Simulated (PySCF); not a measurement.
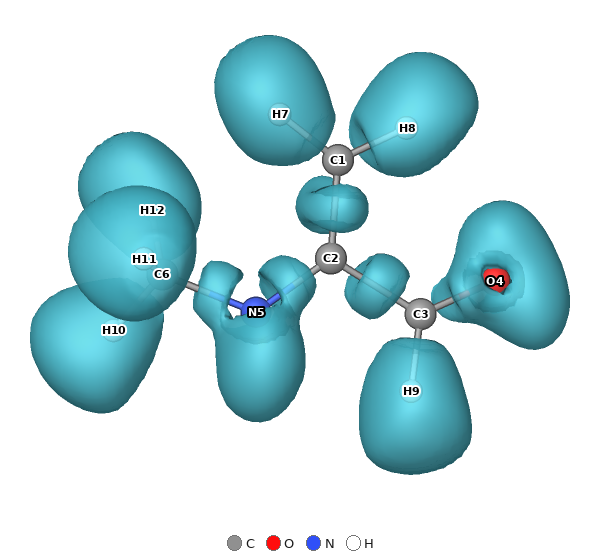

The picture shows: C₄H₆NO (SMILES [CH2]/C(C=O)=N\C) (doublet). Isosurface of the ELF at 0.75 (cyan), seen at a tilt. Only the valence region is drawn (cores and ρ < 0.01 e/Å³ removed).

Geometry: GFN2-xTB.

Theory: UKS B3LYP, pcH-1 on C H N O, non-relativistic, mean-field spin-orbit, GIAO in PySCF 2.14.0, density-fitted response routines.

The calculation's input:

```
{"job": {"kind": "epr", "basis": "pcH-1"}, "charge": 0, "multiplicity": 2}
C     -0.618256     1.040832     0.786984
C     -0.529304    -0.128523     0.059509
C     -1.763675    -0.959995    -0.055445
O     -2.768488    -0.792780     0.578931
N      0.484294    -0.589817    -0.641104
C      1.788643    -0.063881    -0.505770
H      0.172372     1.769109     0.811694
H     -1.552163     1.288479     1.259620
H     -1.656960    -1.771224    -0.796087
H      2.495650    -0.876510    -0.684855
H      1.951236     0.674760    -1.299914
H      1.997849     0.408865     0.460410
```

Command:

```sh
OMP_NUM_THREADS=1 python probes_run.py task.json out
```

What do the ELF domains correspond to?

The ELF exceeds this value in two regions between bonded C–C atoms (shared pairs), six regions around hydrogen nuclei, one region on N in which the atom's valence shell and bonds are merged and one region on O in which the atom's valence shell and bonds are merged. Profiles from the grid: C–O (1.20 Å): the ELF peaks at about 0.85 between the atoms; a multiple bond. C–N (1.32 Å): the ELF peaks at about 0.90 between the atoms: a covalent bond.

Time and hardware: the PySCF run behind this (12 atoms in its input) took 38 s on one thread of Arm Neoverse V1, with a peak memory of 0.72 GiB. The host was shared with other jobs, which can slow a run.
